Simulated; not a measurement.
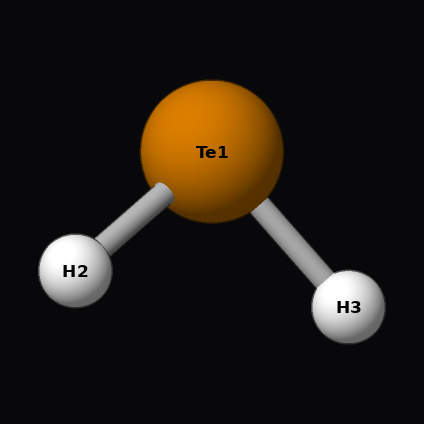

The questions are on Mulliken charges. The computed structure is the end point of a PBE0-D4/def2-TZVP optimisation. No frequency run is at hand to confirm it as a minimum. Level of theory: RKS PBE0-D4/def2-TZVP, core potentials on Te.

List the Mulliken charges.

```json
{"atom": "Te1", "value (e)": "−0.16"}
{"atom": "H2", "value (e)": "0.08"}
{"atom": "H3", "value (e)": "0.08"}
```

Mulliken values depend strongly on the basis set and can even reverse the polarity of a bond.

Timing: the PBE0-D4/def2-TZVP relaxation behind this (3 atoms in its input) took 0.55 s of wall time on 2 threads of Intel Xeon Platinum 8488C. The host was shared, and the program was a development build.
